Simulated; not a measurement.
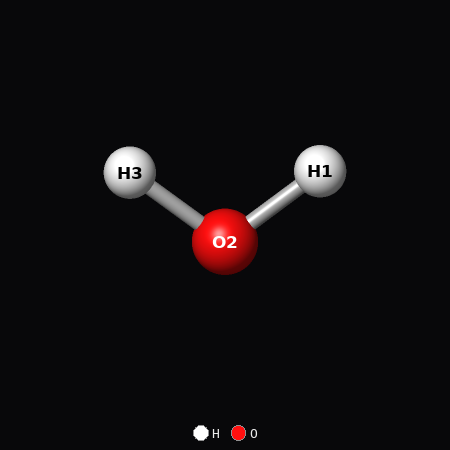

Sticks follow a distance rule. Harmonic vibrations computed with RKS PBE0-D4/def2-TZVP at a stationary point of the same level.

Minimum or transition state?

Answer. A minimum: no imaginary frequency, and the lowest mode lies at 1623 cm⁻¹.

List the wavenumbers.

Answer. 3 modes: 1623, 3852, 3959 cm⁻¹.

A run of the PBE0-D4/def2-TZVP vibrational analysis behind this (3 atoms in its input) took 0.7 s of wall time on 8 threads of Arm Neoverse N1. The host was shared with other jobs. The program was a development build.
